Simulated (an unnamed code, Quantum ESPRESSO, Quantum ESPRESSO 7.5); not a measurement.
## 1T-PbI2, 1 layer: response to a perpendicular field

Wanted: polarisability and gap of 1T-PbI2, 1 layer against a perpendicular field.

Main program and level: Quantum ESPRESSO 7.5; plane-wave DFT, vdW-DF-cx, GBRV ultrasoft pseudopotentials made under PBE (geometry and cross-check by the unnamed code with PAW datasets; geometry under PBE).

## 1. The starting structure

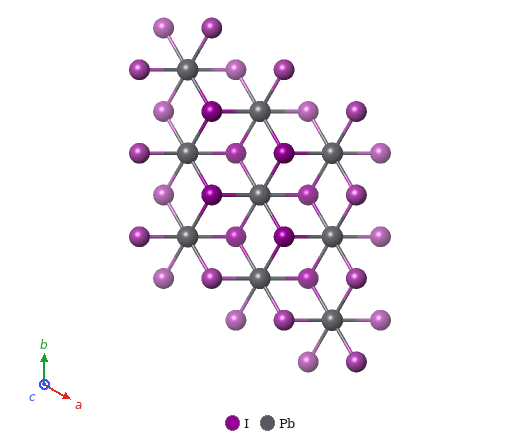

The starting structure, seen from above (iodine purple, lead dark grey). 2×2×1 cells are drawn. Some periodic images of atoms are drawn too.

The cell holds 3 atoms: 2 I and 1 Pb. Its edges and angles: a = 4.660 Å, b = 4.660 Å, c = 18.789 Å, α = 90.0°, β = 90.0°, γ = 120.0°. It derives from PbI2. Vacuum lies along c.

## 2. Geometry from the unnamed code

The geometry comes first, from a plane-wave PAW code, so that the later runs on this slab share one structure.

input.yaml reads:

```yaml
crystal:
  lattice:
    - [4.66, 0.0, 0.0]
    - [-2.33, 4.0356783816, 0.0]
    - [0.0, 0.0, 18.788854382]
  atoms:
    - { symbol: I, position: [0.6666666667, 0.3333333333, 0.4523958634] }
    - { symbol: Pb, position: [0.0, 0.0, 0.5] }
    - { symbol: I, position: [0.3333333333, 0.6666666667, 0.5476041366] }
kpoints:
  mp_grid: { grid: [6, 6, 1] }
hamiltonian:
  xc: pbe
scf:
  occupations: { method: fermi_dirac, width: 0.05 }
  convergence: { dr2_threshold: 1.0e-08 }
efield:
  axis: 3
  dipole_correction: true
  ramp_position: 0.97
  ramp_width: 0.04
relax:
  f_tol: 0.01
  cell: { fix: [c, alpha, beta] }
output:
  write_potential: true
  write_density: true
  volumetric_format: npy
```

Run with:

```sh
$ dft run input.yaml --threads 4 --pin off --max-ram 8192MiB --backend cpu --events-out ev --progress --plain --runs-dir out
```

Numbers of over 12 decimals in the logs are rounded to 6 here.

Log:

```text
Warning: relax.cell: scf.convergence.dr2_threshold = 1e-8 eV is looser than the 3e-10 eV advised for a relaxation that steers and ends on the stress (1e-10 eV for each atom of the cell: 3). What an SCF threshold leaves in a stress goes as its square root, and in the free energy as the threshold itself, and one threshold admits the most on a small cell: [figures from the program's tests cut] Set scf.convergence.dr2_threshold to 3e-10 eV or tighter. The threshold is an SCF's pass mark: one that does not reach it within its budget of iterations ends unconverged, or closes short of it on a stop that the run arms, and scf.convergence.dr2_threshold's page says what that costs each kind of run
Engine: dft, aarch64-unknown-linux-gnu
Pseudopotentials: kind: paw
Pseudopotential: I, paw, valence charge 17, recommended cutoff 420 eV (normal), I.paw
Pseudopotential: Pb, paw, valence charge 14, recommended cutoff 420 eV (normal), Pb.paw
Functional definition: PBE
  parameter kappa = 0.804
  parameter beta = 0.066725
  exchange = pbe_x(kappa = kappa, mu = beta*pi^2/3)
  correlation = pbe_c(beta = beta)
Crystal: 3 atoms, lattice volume = 353.348 Å³
Basis set: ecut = 420 eV, 6921 PW (Γ), exchange–correlation on 64×64×256 points (8 copies of the dense FFT grid, shifted against one another)
Bands: 29, of which v1, the nominal top of the filled ones, is band 24 counted from 1 (23 counted from 0)
Symmetry: 6 space group operations
k-points: 7 of 36 (time reversal used)
Non-local potential: I, projectors of the file, l = 0: 2, l = 1: 2, l = 2: 2, l = 3: 2
Non-local potential: Pb, projectors of the file, l = 0: 2, l = 1: 2, l = 2: 2, l = 3: 2
PAW form: soft (Blöchl's): semilocal exchange-correlation on the pseudo side does not see the compensation charge
PAW one-centre angular grid: I, 590 points (default); XC on 64 Gauss nodes
PAW one-centre angular grid: Pb, 590 points (default); XC on 64 Gauss nodes
Initial density: superposition of atomic densities (neutral atoms: chi_scale 0, normalization atom), corrected by the library's trained network
Initial wavefunctions: pseudopotential atomic-orbital guess
Functional: x = pbe(κ = 0.804, μ = 0.219515), c = pbe(β = 0.066725)
SCF iter   1: F=—  HF=-26930.375490 eV  |F-HF|=—  |Δ(HF+E_count)|=         —  Δρ=1.20e-3  dr2=8.54e-3  ethr=1.77e-3  p=-0.000 e·Å  D=-1.63e-5 V/Å  ΔV_dip=0.00 eV  dr2_dipole=2.38e-7  V_vac-E_F(+/−)=3.79/3.79 eV  ⟨swp⟩=10.3  Hψ=1196  notcnv=0
efield: sawtooth ramp at fractional position 0.9700 (set: `efield.ramp_position`, or a place that a band, a saddle search or an elastic batch's reference lends), width 0.0400; the density the first Hamiltonian is built on has a dipole p = -0.000 e·Å; the dipole correction subtracts the counter field D = -1.63e-5 V/Å, which shifts the + side's vacuum level by +0.00 eV against the − side's; the planar-averaged density in the ramp window peaks in size at 1.4e-5 e/Å³
preconditioner: auto → Resta (q_TF=auto, 1.956 Å⁻¹)  ε∞=1.6  [insulator: Δε(μ)=1.590 eV  Ē_g=13.978 eV  σ=0.050 eV  W_gap=1.00  n_scr=52 (ndim 8)  ℏωp=10.5 eV  f_vac=0.710  D(μ)=0.00/eV (n_scr^D=0)  ε∞_Penn≈1.6  vacuum switching on, ρ_ref=1.4e-2 e/Å³]
SCF iter   2: F=—  HF=-26930.375031 eV  |F-HF|=—  |Δ(HF+E_count)|=   4.59e-4  Δρ=6.19e-4  dr2=1.80e-3  ethr=1.78e-5  p=0.000 e·Å  D=1.52e-4 V/Å  ΔV_dip=-0.00 eV  dr2_dipole=8.74e-7  V_vac-E_F(+/−)=3.78/3.78 eV  ⟨swp⟩=2.1  Hψ=461  notcnv=0  defer=2
SCF iter   3: F=—  HF=-26930.375773 eV  |F-HF|=—  |Δ(HF+E_count)|=   7.42e-4  Δρ=2.56e-4  dr2=3.62e-4  ethr=3.75e-6  p=-0.001 e·Å  D=-3.72e-4 V/Å  ΔV_dip=0.01 eV  dr2_dipole=6.09e-6  V_vac-E_F(+/−)=3.78/3.77 eV  ⟨swp⟩=2.3  Hψ=388  notcnv=0  defer=2
SCF iter   4: F=—  HF=-26930.375902 eV  |F-HF|=—  |Δ(HF+E_count)|=   1.29e-4  Δρ=9.39e-5  dr2=6.13e-5  ethr=7.54e-7  p=0.001 e·Å  D=4.75e-4 V/Å  ΔV_dip=-0.01 eV  dr2_dipole=8.42e-6  V_vac-E_F(+/−)=3.78/3.79 eV  ⟨swp⟩=3.0  Hψ=477  notcnv=0  defer=2
SCF iter   5: F=—  HF=-26930.375980 eV  |F-HF|=—  |Δ(HF+E_count)|=   7.78e-5  Δρ=6.20e-5  dr2=7.90e-5  ethr=1.28e-7  p=-0.001 e·Å  D=-6.34e-4 V/Å  ΔV_dip=0.01 eV  dr2_dipole=1.64e-5  V_vac-E_F(+/−)=3.79/3.78 eV  ⟨swp⟩=3.0  Hψ=374  notcnv=0  defer=2
SCF iter   6: F=—  HF=-26930.375972 eV  |F-HF|=—  |Δ(HF+E_count)|=   8.11e-6  Δρ=1.78e-5  dr2=1.76e-6  ethr=1.28e-7  p=0.000 e·Å  D=6.21e-5 V/Å  ΔV_dip=-0.00 eV  dr2_dipole=1.06e-7  V_vac-E_F(+/−)=3.79/3.79 eV  ⟨swp⟩=3.0  Hψ=313  notcnv=0  defer=2
SCF iter   7: F=—  HF=-26930.376061 eV  |F-HF|=—  |Δ(HF+E_count)|=   8.85e-5  Δρ=2.65e-6  dr2=4.42e-8  ethr=3.68e-9  p=0.000 e·Å  D=8.76e-6 V/Å  ΔV_dip=-0.00 eV  dr2_dipole=3.82e-12  V_vac-E_F(+/−)=3.79/3.79 eV  ⟨swp⟩=3.1  Hψ=425  notcnv=0  defer=2
SCF iter   8: F=-26930.376061 eV  HF=-26930.376061 eV  |F-HF|=8.15e-9  |Δ(HF+E_count)|=   9.82e-8  Δρ=6.85e-7  dr2=1.54e-9  ethr=2.08e-11  p=0.000 e·Å  D=1.22e-5 V/Å  ΔV_dip=-0.00 eV  dr2_dipole=2.80e-12  V_vac-E_F(+/−)=3.79/3.79 eV  ⟨swp⟩=10.3  Hψ=1374  notcnv=0
SCF 1 converged in 8 iterations: F = -26930.376061 eV  dr2 = 1.54e-9
  greatest PAW one-centre occupation: 0.999 electrons in one spin orbital (limit 2), on the I atom at site 0 (counted from 0), in its partial waves of l = 2
relax step   1: F+E_penalty+E_count = -26930.37606075 eV  Δ(F+E_penalty+E_count) = +0.000e0 eV  max|allowed force component| = 4.226e0 eV/Å  Δτ_max = 0.0000 Å  P = +7.334 GPa  Ω = 353.348 Å³  fix = [c, alpha, beta]  reactions: c +3.428 GPa  (8 SCF iters, accepted)
Crystal: 3 atoms, lattice volume = 366.822 Å³
Basis set: ecut = 420 eV, 7149 PW (Γ), exchange–correlation on 64×64×256 points (8 copies of the dense FFT grid, shifted against one another)
Initial density: handed on by an earlier stage of this run
Initial wavefunctions: those handed on with the density
iter 1 solved again at ethr=6.73e-5 eV; its pass at ethr=3.10e-3 eV (dr2=3.23e-2 eV) is discarded
SCF iter   1: F=—  HF=-26932.336594 eV  |F-HF|=—  |Δ(HF+E_count)|=         —  Δρ=1.91e-3  dr2=3.40e-2  ethr=6.73e-5  p=-0.000 e·Å  D=-1.23e-5 V/Å  ΔV_dip=0.00 eV  dr2_dipole=5.82e-10  V_vac-E_F(+/−)=4.30/4.30 eV  ⟨swp⟩=2.0  Hψ=1391  notcnv=0
[...]
relax step   6: F+E_penalty+E_count = -26934.23304982 eV  Δ(F+E_penalty+E_count) = -4.555e-2 eV  max|allowed force component| = 1.200e-2 eV/Å  Δτ_max = 0.1451 Å  P = -0.116 GPa  Ω = 367.318 Å³  energy of the carried Pulay correction = -5.744e-4 eV  fix = [c, alpha, beta]  reactions: c -0.018 GPa  (8 SCF iters, accepted)
[...]
relax step   7: F+E_penalty+E_count = -26934.23666049 eV  Δ(F+E_penalty+E_count) = -3.611e-3 eV  max|allowed force component| = 3.397e-2 eV/Å  Δτ_max = 0.0249 Å  P = -0.107 GPa  Ω = 362.437 Å³  energy of the carried Pulay correction = -3.763e-4 eV  fix = [c, alpha, beta]  reactions: c -0.054 GPa  (7 SCF iters, accepted)
[...]
relax step   8: F+E_penalty+E_count = -26934.23939116 eV  Δ(F+E_penalty+E_count) = -2.731e-3 eV  max|allowed force component| = 1.714e-2 eV/Å  Δτ_max = 0.0200 Å  P = -0.026 GPa  Ω = 355.449 Å³  energy of the carried Pulay correction = -8.784e-5 eV  fix = [c, alpha, beta]  reactions: c -0.028 GPa  (8 SCF iters, accepted)
[...]
relax step   9: F+E_penalty+E_count = -26934.23950184 eV  Δ(F+E_penalty+E_count) = -1.107e-4 eV  max|allowed force component| = 2.283e-3 eV/Å  Δτ_max = 0.0032 Å  P = -0.002 GPa  Ω = 355.056 Å³  energy of the carried Pulay correction = -7.146e-5 eV  fix = [c, alpha, beta]  reactions: c -0.003 GPa  (6 SCF iters, accepted)
Initial wavefunctions: pseudopotential atomic-orbital guess (no wavefunctions were taken with the density)
iter 1 solved again at ethr=1.61e-6 eV; its pass at ethr=3.10e-3 eV (dr2=7.74e-4 eV) is discarded
SCF iter   1: F=—  HF=-26934.235909 eV  |F-HF|=—  |Δ(HF+E_count)|=         —  Δρ=1.04e-4  dr2=8.50e-7  ethr=1.61e-6  p=0.000 e·Å  D=9.79e-6 V/Å  ΔV_dip=-0.00 eV  dr2_dipole=2.44e-9  V_vac-E_F(+/−)=5.15/5.16 eV  ⟨swp⟩=3.0  Hψ=1597  notcnv=0
efield: sawtooth ramp at fractional position 0.9700 (set: `efield.ramp_position`, or a place that a band, a saddle search or an elastic batch's reference lends), width 0.0400; the density the first Hamiltonian is built on has a dipole p = 0.000 e·Å; the dipole correction subtracts the counter field D = 9.79e-6 V/Å, which shifts the + side's vacuum level by -0.00 eV against the − side's; the planar-averaged density in the ramp window peaks in size at 3.6e-6 e/Å³
eigensolver tolerance schedule: the retry pair's looser diagonalisation over-reported the residual by 909.42 of it (diagonalisation noise at 0.90 of the residual, at the tolerance the schedule requests for it); recorded, not acted on — ethr = c·dr2/N_el stays at c = 1.0e-1
preconditioner: auto → Resta (q_TF=auto, 1.955 Å⁻¹)  ε∞=1.6  [insulator: Δε(μ)=2.539 eV  Ē_g=13.150 eV  σ=0.050 eV  W_gap=1.00  n_scr=52 (ndim 8)  ℏωp=10.4 eV  f_vac=0.626  D(μ)=0.00/eV (n_scr^D=0)  ε∞_Penn≈1.6  vacuum switching on, ρ_ref=1.3e-2 e/Å³]
SCF iter   2: F=—  HF=-26934.238273 eV  |F-HF|=—  |Δ(HF+E_count)|=   2.36e-3  Δρ=5.18e-5  dr2=2.20e-7  ethr=1.77e-9  p=-0.000 e·Å  D=-6.35e-6 V/Å  ΔV_dip=0.00 eV  dr2_dipole=5.21e-9  V_vac-E_F(+/−)=5.16/5.16 eV  ⟨swp⟩=3.0  Hψ=482  notcnv=0
SCF iter   3: F=—  HF=-26934.239497 eV  |F-HF|=—  |Δ(HF+E_count)|=   1.22e-3  Δρ=7.78e-6  dr2=3.33e-7  ethr=4.58e-10  p=0.000 e·Å  D=4.79e-5 V/Å  ΔV_dip=-0.00 eV  dr2_dipole=1.12e-7  V_vac-E_F(+/−)=5.15/5.16 eV  ⟨swp⟩=3.0  Hψ=342  notcnv=0
SCF iter   4: F=—  HF=-26934.239546 eV  |F-HF|=—  |Δ(HF+E_count)|=   4.90e-5  Δρ=3.06e-6  dr2=2.89e-8  ethr=4.58e-10  p=-0.000 e·Å  D=-9.71e-6 V/Å  ΔV_dip=0.00 eV  dr2_dipole=9.17e-9  V_vac-E_F(+/−)=5.16/5.15 eV  ⟨swp⟩=2.1  Hψ=245  notcnv=0
SCF iter   5: F=-26934.239564 eV  HF=-26934.239562 eV  |F-HF|=1.91e-6  |Δ(HF+E_count)|=   1.54e-5  Δρ=7.15e-7  dr2=8.13e-10  ethr=2.08e-11  p=0.000 e·Å  D=1.99e-6 V/Å  ΔV_dip=-0.00 eV  dr2_dipole=8.81e-11  V_vac-E_F(+/−)=5.15/5.15 eV  ⟨swp⟩=16.4  Hψ=1419  notcnv=0
SCF 10 converged in 5 iterations: F = -26934.239564 eV  dr2 = 8.13e-10
relax step  10: F+E_penalty+E_count = -26934.23956375 eV  Δ(F+E_penalty+E_count) = -6.190e-5 eV  max|allowed force component| = 2.273e-3 eV/Å  Δτ_max = 0.0000 Å  P = -0.003 GPa  Ω = 355.056 Å³  fix = [c, alpha, beta]  reactions: c -0.004 GPa  stress off target by 2.83e-3 GPa on what of the cell is left free  SCF on the basis re-selected at this cell (its energy is not comparable with the rows above)  (5 SCF iters)
basis re-selected at this cell: Δ(F+E_penalty+E_count) = -6.190e-5 eV, ΔP = -0.001 GPa vs the last step (what re-selecting the basis moved, of the pressure what is left beyond the Pulay correction that the steps carried, after the strain that the cell walked since its last selection, with what the two solves' SCF thresholds leave and, on support functions, any second-order correction that the steps lacked; it is no m [...]
WARN: The output density's exchange-correlation potential varies sharply where the density is thin. Do not read a vacuum level from v_tot or v_xc, or from such a field of the output density. On a cell that repeats whose density bears no net charge and no dipole along the vacuum's axis use v_es (v_loc + v_h of the components); under efield.dipole_correction with no amplitude use v_es + v_field, which holds any externa [...]
SCF converged after 5 iterations
Free energy (F): -26934.239564 eV
Harris-Foulkes:  -26934.239562 eV  (|F-HF|=1.91e-6)
Internal energy: -26934.239564 eV  (E = F + TS)
E sigma→0 (E₀):  -26934.239564 eV
Fermi energy:    -1.166158 eV
Dipole field:    D = 0.000011 V/Å  (p = 0.000022 e·Å, saw-weighted, corrected)
Work function:   Φ+ = 5.1549 eV   Φ− = 5.1551 eV
Levels:          The Fermi level and band energies are counted from a zero that moves with the ramp; work functions are not
--- Per-component energies (eV) ---
  E_band       = -1219.236941
  E_kinetic    = 662.249888
  E_local      = -22141.495390  (includes V_loc(G=0)·N_el)
  E_nonlocal   = 168.065760
  E_hartree    = 10821.338287
  E_xc         = -476.180846
  E_vxc        = -388.268128  (∫ρ·V_xc dr)
  E_paw        = -20034.953144  (= ΣΔE_a)
  E_vpaw       = -1162.467460  (= ΣTr[D̂ρ^β])
  E_aug_tail   = 0.000055  (compensation charges beyond the density's cutoff)
  E_efield     = 0.000000  (sawtooth field / dipole correction)
  E_vefield    = -0.000103  (∫n·V_field dr)
  E_ewald      = 4066.735827
  E_smearing   = -0.000000  (= −TS)
  E_closure    = -0.000000  (closes the sum)
  Σ components = -26934.239564   (vs F -26934.239564, Δ=0.00e0)
--- Forces (eV/Å), atoms counted from 1 ---
  atom   1  I      0.00000000     0.00000000     0.00224711
  atom   2  Pb     0.00000000     0.00000000     0.00002586
  atom   3  I      0.00000000    -0.00000000    -0.00227257
  max |Σ_I F_I| component: 3.97e-7 eV/Å
--- Stress (GPa, compression-positive) ---
       -0.002831       0.000000       0.000000
        0.000000      -0.002831      -0.000000
       -0.000000      -0.000000      -0.003856
  P = ⅓ Tr σ = -0.0032 GPa (-0.032 kbar)
--- Band table (eV; the first three rows and the last of 7) ---
  k-point 0: bands = [... 20 lower, -3.2069, -2.9808, -2.9808, -2.8400, 0.0394, 0.9796, 0.9796, 3.2753, ... 1 higher]
  k-point 1: bands = [... 20 lower, -3.4930, -3.2630, -2.9452, -2.5025, 0.5270, 1.0946, 1.2102, 3.6630, ... 1 higher]
  k-point 2: bands = [... 20 lower, -3.8711, -3.1837, -3.0111, -2.7623, 0.7601, 1.5349, 1.7686, 3.6294, ... 1 higher]
  k-point 6: bands = [... 20 lower, -4.4333, -3.2325, -3.2325, -2.5641, 1.5281, 1.5281, 2.0090, 4.7300, ... 1 higher]
--- Relaxed structure (9 steps of the walk, 9 accepted, 1 SCFs on fresh bases) ---
  F+E_penalty+E_count = -26934.23956375 eV   max|allowed force component| = 2.273e-3 eV/Å   (the final SCF, on the basis selected at the relaxed cell)
  cell:  # Å, volume = 355.0565 Å³
    - [4.671251, 4.163886985154985e-19, 0]
    - [-2.335626, 4.045422, 0]
    - [0, 0, 18.788854382]
  atoms:
    - { symbol: I, position: [0.666667, 0.333333, 0.400933] }
    - { symbol: Pb, position: [0, 0, 0.500000] }
    - { symbol: I, position: [0.333333, 0.666667, 0.599067] }
```

Elapsed: 19 s, on 4 threads of Arm Neoverse V1, shared host; peak memory 0.69 GiB; 70 s of CPU time.

The steps of the relaxation:

```tsv
step	energy less that of the first step (eV)	largest force component (eV/Å)	pressure (GPa)	volume (Å³)
1	0.0000	4.2263	7.33	353.35
2	-1.9517	2.7710	4.26	366.82
3	-3.0091	1.7412	2.38	374.62
4	-3.5764	0.9317	1.09	379.13
5	-3.8114	0.3115	0.23	377.62
6	-3.8570	0.0120	-0.12	367.32
7	-3.8606	0.0340	-0.11	362.44
8	-3.8633	0.0171	-0.03	355.45
9	-3.8634	0.0023	0.00	355.06
10*	-3.8635	0.0023	0.00	355.06
```

Relaxation steps marked * repeat the geometry before them on a plane-wave basis chosen anew for their cell, so energy and pressure can jump there.

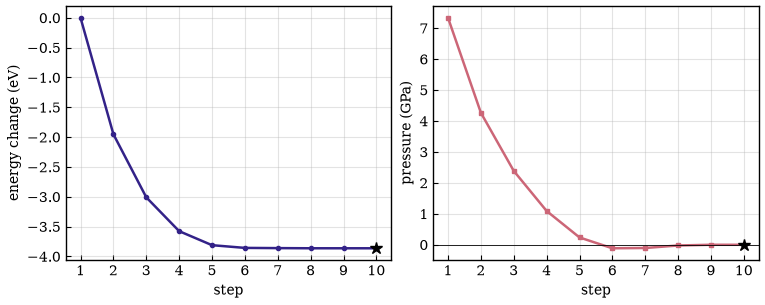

Energy and pressure along the relaxation. Stars mark steps on a basis chosen anew.

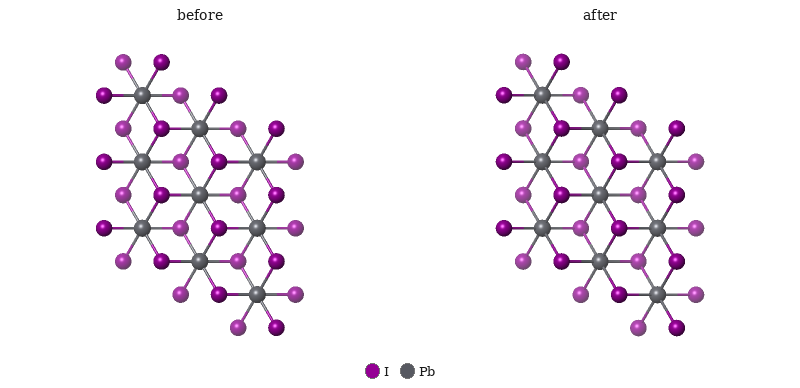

Before and after, at one scale.

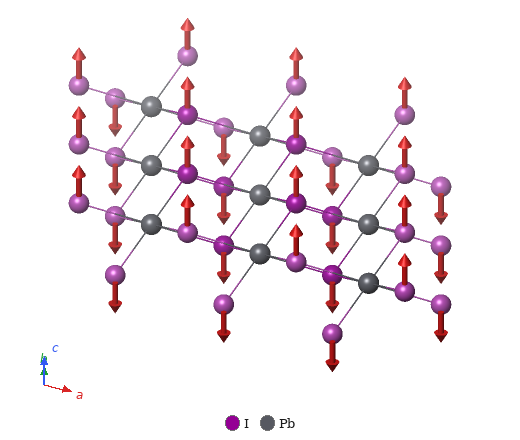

Displacements in the relaxation, exaggerated, measured against the changing cell; the longest in the cell stands for 0.97 Å. 2×2×1 cells are drawn. Some periodic images of atoms are drawn too.

```tsv
cell as run	before	after	change
a (Å)	4.660	4.671	+0.2 %
b (Å)	4.660	4.671	+0.2 %
```

The atoms that moved most (Å, along periodic axes as changes of fractional coordinates times the final cell, across vacuum about the mean position):

```tsv
atom	dx	dy	dz	length
I3	0.000	0.000	0.967	0.967
I1	0.000	0.000	-0.967	0.967
```

The relaxed structure:

```xyz
3
Lattice="4.6713 0.0000 0.0000 -2.3356 4.0454 0.0000 0.0000 0.0000 18.7889" Properties=species:S:1:pos:R:3
I     2.3356    1.3485    7.5331
Pb    0.0000    0.0000    9.3944
I     0.0000    2.6969   11.2558
```

Numbers from this step:

* free energy: -26934.2396 eV
* Fermi energy: -1.166 eV
* gap by band count: 2.539 eV
* symmetry operations: 6
* dipole along the normal: 2.25e-5 e·Å
* vacuum level at the upper face over a Fermi level inside the gap: 5.155 eV
* vacuum level at the lower face over a Fermi level inside the gap: 5.155 eV

[end of part 1 of 6]

[Logs are printed without paths, hosts, clocks, repeated set-up lines and the standing remarks that a program may print on its own settings, such as how far it seeks lower states.]

[Hosts, paths, dates, database ids (printed as entryN), source tags and the programs' standing remarks are cut or masked in the printed files.]

[Maps of the electrostatic potential energy from the unnamed code leave out the sawtooth potential of an applied field or a dipole correction, so their vacuum need not be flat; planar profiles and work functions include it.]
